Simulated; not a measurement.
# TiH: a trial structure relaxed, part 2 of 2

Aim: relax a trial structure of TiH and see where it ends.

DFT PBE, scalar-relativistic, plane waves, PAW. Earlier steps stand in the parts before.

### Step 5. Relaxation on the finer mesh

The end of the coarse run is the new start.

Contents of input.yaml:

```yaml
crystal:
  lattice:
    - [2.7040923382, 0.0, 0.0]
    - [0.0, 2.7040923382, 0.0]
    - [0.0, 0.0, 23.8]
  atoms:
    - { symbol: Ti, position: [0.0, 0.0, 0.2941176471], spin: 0.45 }
    - { symbol: H, position: [0.5, 0.5, 0.2941176471] }
  periodic: [true, true, false]
basis:
  ecutwfc: 420
kpoints:
  mp_grid: { grid: [20, 20, 1] }
hamiltonian:
  xc: pbe
scf:
  occupations: { method: gaussian, width: 0.1 }
output:
  forces: true
  stress: true
  eigenvalues: true
  populations: true
  write_density: true
  write_potential: true
  elf: true
  volumetric_format: npy
magnetization:
  spin_polarized: true
relax:
  adjacent_minimum: "off"
  f_tol: 0.01
  max_steps: 80
  cell: { stress_2d_tol: 0.02 }
```

Command:

```console
$ dft run input.yaml --threads 1 --pin off --max-ram 2048MiB --backend cpu --events-out ev --progress --plain --runs-dir out
```

Output:

```text
Warning: RAYON_NUM_THREADS=1 ignored (pool sized by the plan → 1); use --threads N
Engine: dft, aarch64-unknown-linux-gnu
Pseudopotentials: kind: paw
Pseudopotential: Ti, paw, valence charge 12, recommended cutoff 420 eV (normal), Ti.paw
Pseudopotential: H, paw, valence charge 1, recommended cutoff 420 eV (normal), H.paw
Functional definition: PBE
  parameter kappa = 0.804
  parameter beta = 0.06672455060314922
  exchange = pbe_x(kappa = kappa, mu = beta*pi^2/3)
  correlation = pbe_c(beta = beta)
Crystal: 2 atoms, lattice volume = 174.028 Å³
Basis set: ecut = 420 eV, 3451 PW (Γ), exchange–correlation on 40×40×320 points (8 copies of the dense FFT grid, shifted against one another)
Bands: 11, of which v1, the nominal top of the filled ones, is band 7 counted from 1 (6 counted from 0)
Symmetry: 16 space group operations
Space group: P4/mmm (ITA 123), of the structure as read, at distance tolerance 5.6e-5 Å
Magnetic group: BNS 123.339 (UNI 999), of the structure as read, at distance tolerance 5.6e-5 Å
k-points: 66 of 400
Non-local potential: Ti, projectors of the file, l = 0: 3, l = 1: 2, l = 2: 3, l = 3: 1
Non-local potential: H, projectors of the file, l = 0: 2, l = 1: 1
PAW form: soft (Blöchl's): semilocal exchange-correlation on the pseudo side does not see the compensation charge
PAW one-centre angular grid: Ti, 590 points (default); XC on 64 Gauss nodes
PAW one-centre angular grid: H, 110 points (default); XC on 64 Gauss nodes
Initial density: superposition of atomic densities (neutral atoms: chi_scale 0, normalization atom)
Starting moments: Σ|m| = 0.45 μB on 1 of 2 sites
Initial wavefunctions: pseudopotential atomic-orbital guess
Functional: x = pbe(κ = 0.804, μ = 0.2195149727645171), c = pbe(β = 0.06672455060314922)
SCF iter   1: F=—  HF=-2514.742693 eV  |F-HF|=—  |Δ(HF+E_count)|=         —  Δρ=1.66e-2 (↑1.66e-2 ↓1.63e-2)  dr2=2.78e0  dr2_m=1.48e-2  M=0.387 μB ∫|m|=0.390 μB  β_m=0.30  ethr=3.10e-3  ⟨swp⟩=9.9  Hψ=13532  notcnv=0
Mixer restart at iter 1: flushing history
preconditioner: auto → LDOS  [metal: Δε(μ)=0.002 eV  Ē_g=6.225 eV  σ=0.100 eV  W_gap=0.01  n_scr=12 (ndim 8)  ℏωp=6.3 eV  f_vac=0.756  D(μ)=2.59/eV (n_scr^D=12)]
spin=Collinear: LDOS preconditioning applied to the charge; magnetization (m = ρ↑ − ρ↓) channel mixes plain (no charge-response kernel on spin).
SCF iter   2: F=—  HF=-2514.545676 eV  |F-HF|=—  |Δ(HF+E_count)|=   1.97e-1  Δρ=1.15e-2 (↑1.15e-2 ↓1.13e-2)  dr2=1.55e0  dr2_m=8.31e-3  M=0.398 μB ∫|m|=0.402 μB  β_m=0.65  ethr=3.10e-3  ⟨swp⟩=2.9  Hψ=3402  notcnv=0  defer=29
SCF iter   3: F=—  HF=-2514.142698 eV  |F-HF|=—  |Δ(HF+E_count)|=   4.03e-1  Δρ=4.09e-3 (↑4.09e-3 ↓3.96e-3)  dr2=8.08e-2  dr2_m=2.20e-4  M=0.447 μB ∫|m|=0.451 μB  β_m=0.82  ethr=3.10e-3  ⟨swp⟩=4.4  Hψ=3517  notcnv=0  defer=29
SCF iter   4: F=—  HF=-2514.259023 eV  |F-HF|=—  |Δ(HF+E_count)|=         —  Δρ=1.29e-3 (↑1.29e-3 ↓1.23e-3)  dr2=1.02e-2  dr2_m=1.73e-4  M=0.490 μB ∫|m|=0.495 μB  β_m=0.82  ethr=6.22e-4  ⟨swp⟩=3.2  Hψ=4088  notcnv=0  defer=33
SCF iter   5: F=—  HF=-2514.261058 eV  |F-HF|=—  |Δ(HF+E_count)|=   2.04e-3  Δρ=4.96e-4 (↑4.96e-4 ↓2.96e-4)  dr2=8.38e-4  dr2_m=7.62e-5  M=0.503 μB ∫|m|=0.509 μB  β_m=0.91  ethr=7.87e-5  ⟨swp⟩=2.8  Hψ=2479  notcnv=0  defer=33
SCF iter   6: F=—  HF=-2514.262231 eV  |F-HF|=—  |Δ(HF+E_count)|=   1.17e-3  Δρ=1.13e-4 (↑1.10e-4 ↓1.13e-4)  dr2=1.11e-4  dr2_m=4.56e-6  M=0.511 μB ∫|m|=0.517 μB  β_m=0.96  ethr=6.44e-6  ⟨swp⟩=3.2  Hψ=2359  notcnv=0  defer=33
SCF iter   7: F=—  HF=-2514.262335 eV  |F-HF|=—  |Δ(HF+E_count)|=   1.04e-4  Δρ=9.91e-5 (↑9.91e-5 ↓5.11e-5)  dr2=2.14e-5  dr2_m=5.94e-6  M=0.519 μB ∫|m|=0.525 μB  β_m=0.92  ethr=8.55e-7  ⟨swp⟩=3.4  Hψ=2730  notcnv=0  defer=33
SCF iter   8: F=—  HF=-2514.262346 eV  |F-HF|=—  |Δ(HF+E_count)|=   1.05e-5  Δρ=3.78e-5 (↑3.15e-5 ↓3.78e-5)  dr2=1.06e-6  dr2_m=1.59e-6  M=0.521 μB ∫|m|=0.527 μB  β_m=0.96  ethr=1.64e-7  ⟨swp⟩=3.6  Hψ=2774  notcnv=0  defer=33
SCF iter   9: F=—  HF=-2514.262352 eV  |F-HF|=—  |Δ(HF+E_count)|=   6.49e-6  Δρ=3.23e-5 (↑3.23e-5 ↓1.66e-5)  dr2=9.13e-7  dr2_m=8.28e-7  M=0.525 μB ∫|m|=0.531 μB  β_m=0.98  ethr=8.15e-9  ⟨swp⟩=3.2  Hψ=2882  notcnv=0  defer=33
SCF iter  10: F=—  HF=-2514.262353 eV  |F-HF|=—  |Δ(HF+E_count)|=   5.52e-7  Δρ=5.78e-6 (↑5.78e-6 ↓5.73e-6)  dr2=3.89e-8  dr2_m=4.58e-8  M=0.527 μB ∫|m|=0.533 μB  β_m=0.99  ethr=7.02e-9  ⟨swp⟩=3.1  Hψ=2777  notcnv=0  defer=33
SCF iter  11: F=—  HF=-2514.262353 eV  |F-HF|=—  |Δ(HF+E_count)|=   1.58e-7  Δρ=6.62e-7 (↑6.62e-7 ↓6.20e-7)  dr2=2.59e-9  dr2_m=6.76e-11  M=0.528 μB ∫|m|=0.534 μB  β_m=0.99  ethr=2.99e-10  ⟨swp⟩=3.6  Hψ=2983  notcnv=0  defer=33
SCF iter  12: F=-2514.262353 eV  HF=-2514.262353 eV  |F-HF|=3.75e-9  |Δ(HF+E_count)|=   9.80e-9  Δρ=1.63e-7 (↑1.41e-7 ↓1.63e-7)  dr2=8.23e-11  dr2_m=9.12e-13  M=0.528 μB ∫|m|=0.534 μB  ethr=1.99e-11  ⟨swp⟩=12.6  Hψ=14035  notcnv=0
SCF 1 converged in 12 iterations: F = -2514.262353 eV  dr2 = 8.23e-11
relax step   1: F+E_penalty+E_count = -2514.26235284 eV  Δ(F+E_penalty+E_count) = +0.000e0 eV  max|allowed force component| = 2.120e-30 eV/Å  Δτ_max = 0.0000 Å  P = -0.193 N/m  Ω = 174.028 Å³  fix = [c, alpha, beta]  reactions: c +0.000 N/m  (12 SCF iters, dr2 threshold 1.00e-7 eV, accepted)
[... 19 lines left out ...]
relax step   2: F+E_penalty+E_count = -2514.26254008 eV  Δ(F+E_penalty+E_count) = -1.872e-4 eV  max|allowed force component| = 3.223e-24 eV/Å  Δτ_max = 0.0000 Å  P = -0.071 N/m  Ω = 173.590 Å³  energy of the carried Pulay correction = +3.569e-5 eV  fix = [c, alpha, beta]  reactions: c +0.000 N/m  (8 SCF iters, dr2 threshold 9.29e-8 eV, accepted)
[... 13 lines left out ...]
relax step   3: F+E_penalty+E_count = -2514.26258393 eV  Δ(F+E_penalty+E_count) = -4.385e-5 eV  max|allowed force component| = 2.465e-32 eV/Å  Δτ_max = 0.0000 Å  P = +0.001 N/m  Ω = 173.338 Å³  energy of the carried Pulay correction = +5.630e-5 eV  fix = [c, alpha, beta]  reactions: c +0.000 N/m  (7 SCF iters, dr2 threshold 1.25e-8 eV, accepted)
[... 12 lines left out ...]
relax step   4: F+E_penalty+E_count = -2514.26253252 eV  Δ(F+E_penalty+E_count) = +5.142e-5 eV  max|allowed force component| = 1.726e-31 eV/Å  Δτ_max = 0.0000 Å  P = +0.000 N/m  Ω = 173.338 Å³  fix = [c, alpha, beta]  reactions: c +0.000 N/m  stress off target by 2.30e-4 N/m on what of the cell is left free  SCF on the basis re-selected at this cell (its energy is not comparable with the rows above)  (6 SCF iters)
basis re-selected at this cell: Δ(F+E_penalty+E_count) = +5.142e-5 eV, ΔP = -0.000 N/m vs the last step (what re-selecting the basis moved, of the pressure what is left beyond the Pulay correction that the steps carried, after the strain that the cell walked since its last selection, with what the two solves' SCF thresholds leave and, on support functions, any second-order correction that the steps lacked; it is no measure of the basis error at this ecutwfc). This SCF's stress stands 2.30e-4 N/m from its target on what of the cell is left free (relax.cell.stress_2d_tol is 2.00e-2 N/m) and its largest allowed force component is 1.73e-31 eV/Å (relax.f_tol is 1.00e-2 eV/Å): within both
WARN: The output density's exchange-correlation potential varies sharply where the density is thin. Do not read a vacuum level from v_tot or v_xc, or from such a field of the output density. On a cell that repeats whose density bears no net charge and no dipole along the vacuum's axis use v_es (v_loc + v_h of the components); under efield.dipole_correction with no amplitude use v_es + v_field, which holds any external_charges[].barrier, or the levels of the report's work_function block, which leave it out; under a non-zero efield.amplitude the vacuum is tilted and has no level; on a cell that repeats and bears such a dipole with no correction it is tilted too, and efield.dipole_correction with no amplitude gives each side of its ramp a level where efield: is served; in a cell that repeats whose density bears a net charge (total_charge, or a fill off its count) it is curved and has none; of a slab under crystal.periodic whose density bears no net charge use v_es, which has a level on each side, short of where the two are joined; of another it falls or rises all the way out and has none; of a slab beside external_charges read slab_vacuum_level instead, which it has where they leave it neutral. The grid or the basis barely resolves most such structure, and the values can differ between equally converged runs; as a rule a tighter scf.convergence.dr2_threshold does not remove it. Where the density itself ripples (under the LDA too) a higher basis.ecutwfc lessens it. The files hold the spikes' plane waves up to the density's cutoff. Files: v_tot_of_output_density and the like, and their columns of v_z.tsv (output.write_potential); v_xc_of_output_density and the like, and their columns of v_comp_z.tsv (output.write_potential_components). Measured: with its Gaussian average of σ = 0.25 Å subtracted twice, the exchange-correlation potential is over 0.1 eV at 4 of the grid points where the equally averaged density (valence and model cores) is under 1e-3 e/Å³, and 0.106 eV at the most among them, at an averaged density of 2.2e-9 e/Å³. The input density's (outcome.potential() and, of a run that writes arrays, v_tot and v_xc) is over 0.1 eV, so measured, at 6 points of its own thin density, 0.115 eV at the most. See output.write_potential in the manual, Limitations
SCF converged after 6 iterations
Magnetization: 0.5088 μB (6.7544 up, 6.2456 down)
Absolute magnetization: 0.5146 μB (∫|ρ↑−ρ↓|, with the PAW one-centre terms)
Spin contamination: 0.0006 ħ² per cell (⟨S²⟩ above its minimum at these occupations)
Per-site moments (μB) at R_I (Å): [(0.167893057548808, 0.7871672498089881), (0.0061797761858716676, 0.7871672498089881)]
Free energy (F): -2514.262533 eV
Harris-Foulkes:  -2514.262533 eV  (|F-HF|=7.28e-12)
Internal energy: -2514.248828 eV  (E = F + TS)
E sigma→0 (E₀):  -2514.255680 eV
Entropy (-TS):   -0.013704 eV (-6.852 meV/atom)
Fermi energy:    -4.244904 eV
--- Per-component energies (eV) ---
  E_band       = -379.759401
  E_kinetic    = 287.892862
  E_local      = -12211.482577  (includes V_loc(G=0)·N_el)
  E_nonlocal   = 11.959397
  E_hartree    = 5919.021514
  E_xc         = -105.749148
  E_vxc        = -132.613482  (∫ρ·V_xc dr)
  E_paw        = -1049.485319  (= ΣΔE_a)
  E_vpaw       = -173.557628  (= ΣTr[D̂ρ^β])
  E_aug_tail   = -0.001104  (compensation charges beyond the density's cutoff)
  E_ewald      = 4633.595546
  E_smearing   = -0.013704  (= −TS)
  E_closure    = 0.000000  (closes the sum)
  Σ components = -2514.262533   (vs F -2514.262533, Δ=0.00e0)
--- Forces (eV/Å), atoms counted from 1 ---
  atom   1  Ti    -0.00000000     0.00000000     0.00000000
  atom   2  H     -0.00000000     0.00000000     0.00000000
  max |Σ_I F_I| component: 4.93e-31 eV/Å
--- 2D stress c σ (N/m, compression-positive) ---
        0.000230       0.000000       0.000000
        0.000000       0.000230       0.000000
        0.000000       0.000000       0.000000
  P = ½ c Tr σ = 0.0002 N/m
--- Band table (eV; the first three rows and the last of 132) ---
  k-point 0 ↑: bands = ["-61.1034", "-37.5757", "-36.9293", "-36.9293", "-12.1875", "-5.4935", "-4.9140", "-4.4964", "-1.8929", "-1.8929", "-0.8584"]
  k-point 1 ↑: bands = ["-61.1009", "-37.5737", "-36.9488", "-36.9276", "-12.1263", "-5.4577", "-4.8795", "-4.5029", "-1.9080 (-1.9080°)", "-1.8861", "-0.9177"]
  k-point 2 ↑: bands = ["-61.0938", "-37.5678", "-37.0050", "-36.9227", "-11.9456", "-5.3565", "-4.7772", "-4.5301", "-1.9267", "-1.8665", "-1.0853"]
  k-point 65 ↓: bands = ["-60.6755", "-37.3485", "-37.3485", "-37.1100", "-10.7207", "-3.8198", "-3.8198", "-1.9188", "0.4580", "1.8340", "1.8340"]
  ° read free of the cell's end (the report's vacuum.weakly_bound_levels)
--- Relaxed structure (3 steps of the walk, 3 accepted, 1 SCFs on fresh bases) ---
  F+E_penalty+E_count = -2514.26253252 eV   max|allowed force component| = 1.726e-31 eV/Å   (the final SCF, on the basis selected at the relaxed cell)
  cell:  # Å, volume = 173.3377 Å³
    - [2.698721455844366, 4.6640014506155405e-35, 0.0]
    - [4.6640014506155405e-35, 2.698721455844366, 0.0]
    - [0.0, 0.0, 23.8]
  atoms:
    - { symbol: Ti, position: [-1.1128263408523265e-36, 0.0, 0.29411764710000005] }
    - { symbol: H, position: [0.5, 0.5, 0.29411764710000005] }
--- Löwdin populations: 2 sites ---
  site symbol       q [e]    m [muB]
     0     Ti     11.5285     0.4134
     1      H      1.2617    -0.0051
  spilling = 0.016134 (of n_electrons = 13.000000)
```

It took 98 s on 1 thread of Arm Neoverse V2, shared host; peak memory 0.58 GiB.

Relaxation path:

| step | energy from step 1 (eV/cell) | largest force component (eV/Å) | area (Å²) |
| --- | --- | --- | --- |
| 1 | 0.0000 | 0.0000 | 7.312 |
| 2 | -0.0002 | 0.0000 | 7.294 |
| 3 | -0.0002 | 0.0000 | 7.283 |
| 4 | -0.0002 | 0.0000 | 7.283 |

Step 1 is the start. The plane-wave basis is chosen anew at step 4, where the geometry repeats and the energy can jump.

|  | before | after |
| --- | --- | --- |
| a (Å) | 2.704 | 2.699 |
| b (Å) | 2.704 | 2.699 |
| γ (°) | 90.0 | 90.0 |
| area (Å²/atom) | 3.66 | 3.64 |
| thickness between outermost nuclei (Å) | 0.00 | 0.00 |
| shortest distance (Å) | 1.912 | 1.908 |
| layer group | p4/mmm (No. 61) | p4/mmm (No. 61) |

Per atom:

| atom | moment in the atom's sphere (μB) | Löwdin electrons |
| --- | --- | --- |
| Ti1 | 0.17 | 11.53 |
| H2 | 0.01 | 1.26 |

The Löwdin counts miss 0.21 of the 13 electrons, which the atomic orbitals do not span, so they are no charges.

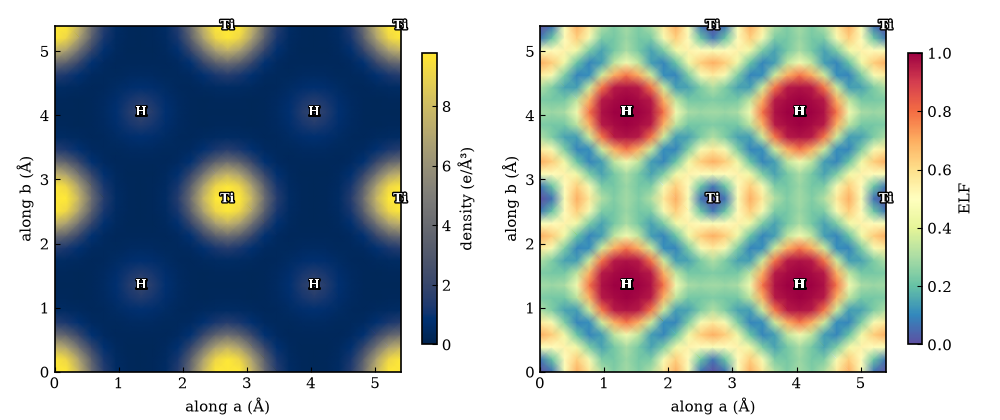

Density (left) and ELF (right) in a lattice plane of the grid's cell (edges 2.70 and 2.70 Å, at 0.294 of the third edge), which holds Ti and H. Only atoms in the plane are labelled. Both are smooth fields of the valence electrons: close to the nuclei they are not physical.

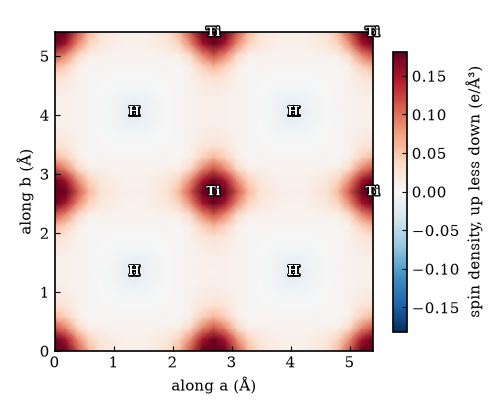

Spin density in a lattice plane of the grid's cell (edges 2.70 and 2.70 Å, at 0.294 of the third edge), which holds Ti and H.

Outside the cores ELF peaks at 1.00 at H.

### Step 6. Summary of results

What follows sums up all 2 parts. Changes of volume or cell count from the first structure of part 1.

| quantity | value |
| --- | --- |
| symmetry at the end (tolerance 0.05 Å) | layer group p4/mmm (No. 61) |
| relaxed cell | a = 2.699 Å, b = 2.699 Å, γ = 90.0° |
| area | 3.64 Å²/atom |
| thickness between outermost nuclei | 0.00 Å |
| energy over the elements (uncorrected; H, N, O, F and Cl as molecules) | +0.64 eV/atom |
| gap on the mesh | none (metal) |
| total moment | 0.51 μB/cell |

What this shows: The layer group p4/mmm (No. 61) is kept, and the area per atom shrinks by 14.1 % from the first guess. With a positive formation energy it can't be a ground state. No finished test with a distortion of lower symmetry is shown, so the end may be a saddle point. Other magnetic orders were not searched.
